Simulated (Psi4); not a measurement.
# GeH2: geometry relaxation

- system: GeH2
- method: SVWN-RPA/6-311G**, RKS (Psi4 1.11)

The geometry comes from this level: GFN2-xTB.

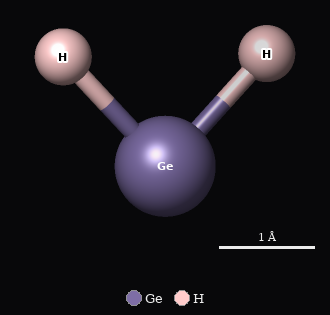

The input geometry (ball-and-stick view, seen at a tilt). Sticks mark near contacts.

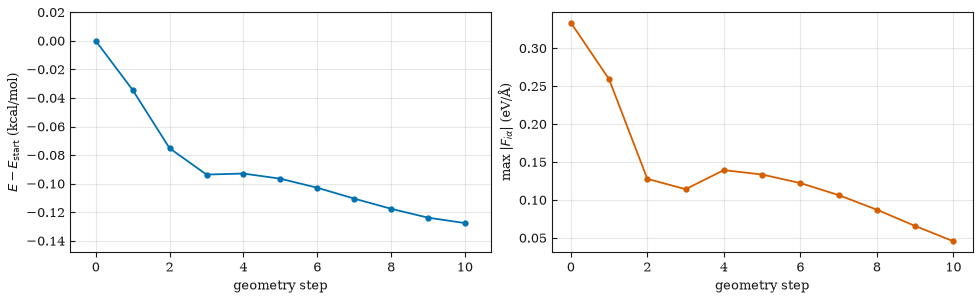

Progress of the relaxation, step by step (steps are counted from 0).

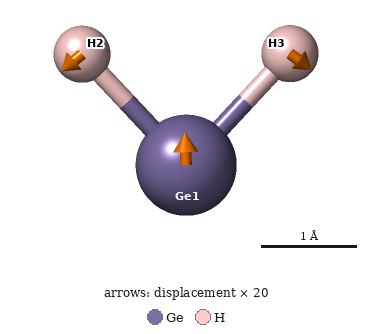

The starting structure with the displacements as orange arrows, magnified 20 times (ball-and-stick view, seen on its broad side). The two geometries are laid on each other by the best rigid fit. The atom that moves furthest after the best rigid fit is Ge1 (0.017 Å). By element the largest moves are Ge 0.017 Å, H 0.014 Å. Among the contacts that change: Ge1–H2 1.609 → 1.597 Å. The energy falls by 0.13 kcal/mol in 10 geometry steps. Largest force component: 0.33 eV/Å at the start, 0.045 eV/Å at the end. (Atoms are counted from 1 in the order of the input.)

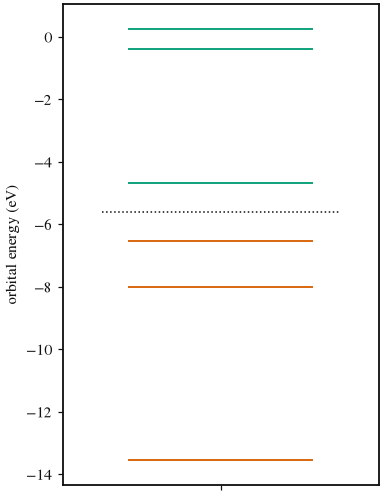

Orbital energies near the frontier; the dotted line parts filled from empty levels, and levels within 0.02 eV of each other stand side by side. Highest filled −6.53 eV, lowest empty −4.67 eV, 1.86 eV apart.

These pictures come from the run below.

Input (geh2_ase.py)
```python
import numpy as np
from ase.calculators.psi4 import Psi4
from ase import Atoms
from ase.optimize import FIRE

mol = Atoms(['Ge', 'H', 'H'], positions=[
    [0.004590, -0.009050, -0.781020],
    [1.098840, -0.017820, 0.398440],
    [-1.103430, 0.026870, 0.382580],
])
calc = Psi4(atoms=mol, method='svwn', basis='6-311G**', memory='1600MB', num_threads=1, charge=0, multiplicity=1, label='geh2')
mol.calc = calc

opt = FIRE(mol)
done = opt.run(fmax=0.05, steps=60)
print('converged:', done)
for s, p in zip(mol.symbols, mol.positions):
    print(f'{s:2s} {p[0]:12.6f} {p[1]:12.6f} {p[2]:12.6f}')
```

Run as:
```bash
python geh2_ase.py
```

The program's output
```
gradient() will perform analytic gradient computation.

   => Loading Basis Set <=

    Name: 6-311G**
    Role: ORBITAL
    Keyword: BASIS

         ---------------------------------------------------------
                                   SCF
                              RKS Reference
                        1 Threads,   1525 MiB Core
         ---------------------------------------------------------

  ==> Geometry <==

    Molecular point group: c1
    Full point group: C1

    Geometry (in Angstrom), charge = 0, multiplicity = 1:

       Center              X                  Y                   Z               Mass
    ------------   -----------------  -----------------  -----------------  -----------------
         GE           0.000201198194    -0.000352744752    -0.030402450470    73.921177761000
         H            1.104861061835    -0.009637653330     1.122652150807     1.007825032230
         H           -1.119618392694     0.035510504978     1.107283476632     1.007825032230

  Running in c1 symmetry.

  Rotational constants: A =      6.75748  B =      6.54780  C =      3.32550 [cm^-1]
  Rotational constants: A = 202584.26785  B = 196298.19626  C =  99695.85015 [MHz]
  Nuclear repulsion =   21.447412841556485

  Charge       = 0
  Multiplicity = 1
  Electrons    = 34
  Nalpha       = 17
  Nbeta        = 17

  ==> Algorithm <==

  SCF Algorithm Type is DF.
  DIIS enabled.
  MOM disabled.
  Fractional occupation disabled.
  Guess Type is SAD.
  Energy threshold   = 1.00e-08
  Density threshold  = 1.00e-08
  Integral threshold = 1.00e-12

  ==> Primary Basis <==

  Basis Set: 6-311G**
    Blend: 6-311G**
    Number of shells: 26
    Number of basis functions: 56
    Number of Cartesian functions: 59
    Spherical Harmonics?: true
    Max angular momentum: 2

  ==> DFT Potential <==

   => LibXC <=

    Version 7.1.2

   => Composite Functional: SVWN <=

    Slater exchange
    Vosko, Wilk & Nusair (VWN5_RPA)

    Deriv               =              1
    GGA                 =          FALSE
    Meta                =          FALSE

    Exchange Hybrid     =          FALSE
    MP2 Hybrid          =          FALSE

   => Exchange Functionals <=

    1.0000         XC_LDA_X

   => Correlation Functionals <=

    1.0000   XC_LDA_C_VWN_RPA

   => LibXC Density Thresholds  <==

    XC_LDA_C_VWN_RPA:  1.00E-15
    XC_LDA_X:  1.00E-15

   => Molecular Quadrature <=

    Radial Scheme          =       TREUTLER
    Pruning Scheme         =           NONE
    Nuclear Scheme         =       TREUTLER

    Blocking Scheme        =         OCTREE
    BS radius alpha        =              1
    Pruning alpha          =              1
    Radial Points          =             75
    Spherical Points       =            302
    Total Points           =          65631
    Total Blocks           =            547
    Max Points             =            256
    Max Functions          =             56
    Weights Tolerance      =       1.00E-15

   => Loading Basis Set <=

    Name: (6-311G** AUX)
    Role: JKFIT
    Keyword: DF_BASIS_SCF

  ==> Integral Setup <==

  DFHelper Memory: AOs need 0.007 GiB; user supplied 1.096 GiB.
  SCF_SUBTYPE=INCORE selected. In-core MEM_DF algorithm will be used.
  Using in-core AOs.

  ==> MemDFJK: Density-Fitted J/K Matrices <==

    J tasked:                   Yes
    K tasked:                    No
    wK tasked:                   No
    Memory [MiB]:              1122
    Algorithm:                 Core
    Schwarz Cutoff:           1E-12
    Mask sparsity (%):       0.0000
    Fitting Condition:        1E-10

   => Auxiliary Basis Set <=

  Basis Set: (6-311G** AUX)
    Blend: CC-PVTZ-JKFIT
    Number of shells: 71
    Number of basis functions: 267
    Number of Cartesian functions: 339
    Spherical Harmonics?: true
    Max angular momentum: 4

  Cached 100.0% of DFT collocation blocks in 0.021 [GiB].

  Minimum eigenvalue in the overlap matrix is 1.2822839332E-02.
  Reciprocal condition number of the overlap matrix is 2.8761175351E-03.
    Using symmetric orthogonalization.

  ==> Pre-Iterations <==

  SCF Guess: Superposition of Atomic Densities via on-the-fly atomic UHF (no occupation information).

   -------------------------
    Irrep   Nso     Nmo
   -------------------------
     A         56      56
   -------------------------
    Total      56      56
   -------------------------

  ==> Iterations <==

                           Total Energy        Delta E     RMS |[F,P]|

   @DF-RKS iter SAD: -2072.42318817633259   -2.07242e+03   0.00000e+00
   @DF-RKS iter   1: -2073.83797017967481   -1.41478e+00   6.21575e-02 ADIIS/DIIS
   @DF-RKS iter   2: -2051.31286228263252    2.25251e+01   2.10126e-01 ADIIS
   @DF-RKS iter   3: -2074.16936048123353   -2.28565e+01   6.33999e-02 ADIIS/DIIS
   @DF-RKS iter   4: -2075.63760725848215   -1.46825e+00   2.15185e-03 ADIIS/DIIS
   @DF-RKS iter   5: -2075.63967392152790   -2.06666e-03   6.34929e-04 ADIIS/DIIS
   @DF-RKS iter   6: -2075.64076578152890   -1.09186e-03   1.42236e-04 ADIIS/DIIS
   @DF-RKS iter   7: -2075.64081677268814   -5.09912e-05   3.21857e-05 DIIS
   @DF-RKS iter   8: -2075.64081920807712   -2.43539e-06   1.94479e-06 DIIS
   @DF-RKS iter   9: -2075.64081921258639   -4.50927e-09   1.82121e-07 DIIS
   @DF-RKS iter  10: -2075.64081921263778   -5.13865e-11   6.46427e-09 DIIS
  Energy and wave function converged.

  ==> Post-Iterations <==

   Electrons on quadrature grid:
      Ntotal   =   33.9999993971 ; deviation = -6.029e-07

    Orbital Energies [Eh]
    ---------------------

    Doubly Occupied:

       1A   -396.365620     2A    -49.121798     3A    -43.795319
       4A    -43.790611     5A    -43.789682     6A     -5.968104
       7A     -4.212406     8A     -4.198600     9A     -4.195873
      10A     -1.129583    11A     -1.126092    12A     -1.123991
      13A     -1.115776    14A     -1.113494    15A     -0.498013
      16A     -0.294780    17A     -0.239866

    Virtual:

      18A     -0.171526    19A     -0.014335    20A      0.008594
      21A      0.099980    22A      0.102262    23A      0.118763
      24A      0.176011    25A      0.284752    26A      0.288046
      27A      0.290922    28A      0.299191    29A      0.351388
      30A      0.456442    31A      0.549244    32A      0.763753
      33A      0.774440    34A      0.779107    35A      1.305530
      36A      1.334766    37A      1.425297    38A      1.499867
      39A      1.634747    40A      1.735510    41A      2.157460
      42A      2.162998    43A      2.171104    44A      2.208474
      45A      2.211124    46A      2.490297    47A      2.624932
      48A      4.239406    49A      4.347316    50A      4.347547
      51A      5.404316    52A     43.584495    53A    223.486212
      54A    223.566350    55A    223.573210    56A    842.980339

    Final Occupation by Irrep:
              A
    DOCC [    17 ]
    NA   [    17 ]
    NB   [    17 ]

  @DF-RKS Final Energy: -2075.64081921263778

   => Energetics <=

    Nuclear Repulsion Energy =             21.4474128415564849
    One-Electron Energy =               -2937.6582382000879079
    Two-Electron Energy =                 917.7391058430259818
    DFT Exchange-Correlation Energy =     -77.1690996971319976
    Empirical Dispersion Energy =           0.0000000000000000
    VV10 Nonlocal Energy =                  0.0000000000000000
    Total Energy =                      -2075.6408192126377799

Computation Completed

Properties will be evaluated at   0.000000,   0.000000,   0.000000 [a0]

Properties computed using the SCF density matrix

 Multipole Moments:

 ------------------------------------------------------------------------------------
     Multipole            Electronic (a.u.)      Nuclear  (a.u.)        Total (a.u.)
 ------------------------------------------------------------------------------------

 L = 1.  Multiply by 2.5417464519 to convert [e a0] to [Debye]
 Dipole X            :          0.0160175           -0.0157206            0.0002968
 Dipole Y            :         -0.0281865            0.0275617           -0.0006248
 Dipole Z            :         -2.4294405            2.3754939           -0.0539466
 Magnitude           :                                                    0.0539511

 ------------------------------------------------------------------------------------

	total time  =          1 seconds =       0.02 minutes

         ------------------------------------------------------------
                                   SCF GRAD
         ------------------------------------------------------------

  ==> Geometry <==

    Molecular point group: c1
    Full point group: C1

    Geometry (in Angstrom), charge = 0, multiplicity = 1:

       Center              X                  Y                   Z               Mass
    ------------   -----------------  -----------------  -----------------  -----------------
         GE           0.000201198194    -0.000352744752    -0.030402450470    73.921177761000
         H            1.104861061835    -0.009637653330     1.122652150807     1.007825032230
         H           -1.119618392694     0.035510504978     1.107283476632     1.007825032230

  Nuclear repulsion =   21.447412841556485

  ==> Basis Set <==

  Basis Set: 6-311G**
    Blend: 6-311G**
    Number of shells: 26
    Number of basis functions: 56
    Number of Cartesian functions: 59
    Spherical Harmonics?: true
    Max angular momentum: 2

  ==> DFJKGrad: Density-Fitted SCF Gradients <==

    Gradient:                    1
    J tasked:                  Yes
    K tasked:                   No
    wK tasked:                  No
    Integrals threads:           1
    Memory [MiB]:             1144
    Schwarz Cutoff:          1E-12
    Fitting Condition:       1E-10

   => Auxiliary Basis Set <=

  Basis Set: (6-311G** AUX)
    Blend: CC-PVTZ-JKFIT
    Number of shells: 71
    Number of basis functions: 267
    Number of Cartesian functions: 339
    Spherical Harmonics?: true
    Max angular momentum: 4

  ==> DFT Potential <==

   => LibXC <=

    Version 7.1.2

   => Composite Functional: SVWN <=

    Slater exchange
    Vosko, Wilk & Nusair (VWN5_RPA)

    Deriv               =              1
    GGA                 =          FALSE
    Meta                =          FALSE

    Exchange Hybrid     =          FALSE
    MP2 Hybrid          =          FALSE

   => Exchange Functionals <=

    1.0000         XC_LDA_X

   => Correlation Functionals <=

    1.0000   XC_LDA_C_VWN_RPA

   => LibXC Density Thresholds  <==

    XC_LDA_C_VWN_RPA:  1.00E-15
    XC_LDA_X:  1.00E-15

   => Molecular Quadrature <=

    Radial Scheme          =       TREUTLER
    Pruning Scheme         =           NONE
    Nuclear Scheme         =       TREUTLER

    Blocking Scheme        =         OCTREE
    BS radius alpha        =              1
    Pruning alpha          =              1
    Radial Points          =             75
    Spherical Points       =            302
    Total Points           =          65631
    Total Blocks           =            547
    Max Points             =            256
    Max Functions          =             56
    Weights Tolerance      =       1.00E-15

  -Total Gradient:
     Atom            X                  Y                   Z
    ------   -----------------  -----------------  -----------------
       1       -0.000010540087    -0.000009933072    -0.000884637908
       2       -0.000845427018     0.000022327825     0.000444768865
       3        0.000862577104    -0.000012460431     0.000445886199

	total time  =          1 seconds =       0.02 minutes
```

Standard output
```
Memory set to   1.490 GiB by Python driver.
  Threads set to 1 by Python driver.

  Memory set to   1.490 GiB by Python driver.
  Threads set to 1 by Python driver.
      Step     Time          Energy          fmax
FIRE:    0 17:26:19   -56481.058049        0.334104
FIRE:    1 17:26:22   -56481.059541        0.259526
FIRE:    2 17:26:24   -56481.061309        0.127927
FIRE:    3 17:26:25   -56481.062108        0.115067
FIRE:    4 17:26:27   -56481.062077        0.157619
FIRE:    5 17:26:29   -56481.062233        0.149608
FIRE:    6 17:26:30   -56481.062508        0.134345
FIRE:    7 17:26:32   -56481.062837        0.113379
FIRE:    8 17:26:33   -56481.063146        0.089210
FIRE:    9 17:26:35   -56481.063416        0.065792
FIRE:   10 17:26:37   -56481.063580        0.049935
converged: True
Ge     0.005062    -0.008860    -0.763595
H      1.109722    -0.018145     0.389460
H     -1.114757     0.027003     0.374091
```

Trajectory as extended XYZ (Å, eV, eV/Å), 11 frames, from step=0 to step=10
```
3
Properties=species:S:1:pos:R:3:forces:R:3 step=0 energy=-56481.05851
Ge    0.0046   -0.0091   -0.7810    0.0128   0.0036   0.3338
H     1.0988   -0.0178    0.3984    0.0009  -0.0020  -0.1751
H    -1.1034    0.0269    0.3826   -0.0135  -0.0015  -0.1593
3
Properties=species:S:1:pos:R:3:forces:R:3 step=1 energy=-56481.06000
Ge    0.0046   -0.0090   -0.7809    0.0099   0.0028   0.2593
H     1.0987   -0.0179    0.3935    0.0255  -0.0021  -0.1358
H    -1.1037    0.0268    0.3778   -0.0352  -0.0007  -0.1240
3
Properties=species:S:1:pos:R:3:forces:R:3 step=2 energy=-56481.06177
Ge    0.0046   -0.0090   -0.7807    0.0043   0.0014   0.1278
H     1.0988   -0.0180    0.3847    0.0681  -0.0022  -0.0664
H    -1.1044    0.0267    0.3693   -0.0723   0.0008  -0.0619
3
Properties=species:S:1:pos:R:3:forces:R:3 step=3 energy=-56481.06257
Ge    0.0046   -0.0090   -0.7804   -0.0026  -0.0002  -0.0241
H     1.0998   -0.0181    0.3741    0.1142  -0.0022   0.0142
H    -1.1062    0.0267    0.3590   -0.1117   0.0024   0.0096
3
Properties=species:S:1:pos:R:3:forces:R:3 step=4 energy=-56481.06254
Ge    0.0046   -0.0090   -0.7801   -0.0084  -0.0014  -0.1358
H     1.1024   -0.0183    0.3652    0.1393  -0.0020   0.0736
H    -1.1094    0.0266    0.3503   -0.1308   0.0034   0.0624
3
Properties=species:S:1:pos:R:3:forces:R:3 step=5 energy=-56481.06269
Ge    0.0046   -0.0090   -0.7801   -0.0078  -0.0013  -0.1242
H     1.1028   -0.0183    0.3657    0.1335  -0.0019   0.0675
H    -1.1097    0.0266    0.3508   -0.1255   0.0032   0.0569
3
Properties=species:S:1:pos:R:3:forces:R:3 step=6 energy=-56481.06297
Ge    0.0046   -0.0090   -0.7802   -0.0067  -0.0010  -0.1020
H     1.1035   -0.0183    0.3667    0.1223  -0.0019   0.0556
H    -1.1103    0.0267    0.3517   -0.1154   0.0029   0.0465
3
Properties=species:S:1:pos:R:3:forces:R:3 step=7 energy=-56481.06330
Ge    0.0046   -0.0090   -0.7802   -0.0052  -0.0007  -0.0708
H     1.1046   -0.0183    0.3680    0.1064  -0.0017   0.0391
H    -1.1112    0.0267    0.3530   -0.1010   0.0024   0.0320
3
Properties=species:S:1:pos:R:3:forces:R:3 step=8 energy=-56481.06361
Ge    0.0046   -0.0090   -0.7802   -0.0034  -0.0003  -0.0334
H     1.1059   -0.0183    0.3696    0.0871  -0.0016   0.0191
H    -1.1123    0.0267    0.3545   -0.0833   0.0019   0.0145
3
Properties=species:S:1:pos:R:3:forces:R:3 step=9 energy=-56481.06388
Ge    0.0046   -0.0090   -0.7803   -0.0015   0.0001   0.0070
H     1.1075   -0.0183    0.3713    0.0657  -0.0014  -0.0027
H    -1.1137    0.0268    0.3560   -0.0637   0.0013  -0.0045
3
Properties=species:S:1:pos:R:3:forces:R:3 step=10 energy=-56481.06404
Ge    0.0046   -0.0090   -0.7803    0.0005   0.0005   0.0455
H     1.1093   -0.0183    0.3727    0.0435  -0.0011  -0.0229
H    -1.1152    0.0268    0.3574   -0.0444   0.0006  -0.0229
```

Summary

| quantity | value |
| --- | --- |
| outcome | converged |
| total energy | −2075.640819 hartree |
| basis functions | 56 |
| HOMO | −6.53 eV |
| LUMO | −4.67 eV |
| dipole moment | 0.14 D |
| hardware | 1 thread of Intel Xeon @ 2.90GHz (Ice Lake), 192 GiB of memory available, shared host |
| wall time | 22 s |
| peak memory | 0.36 GiB |
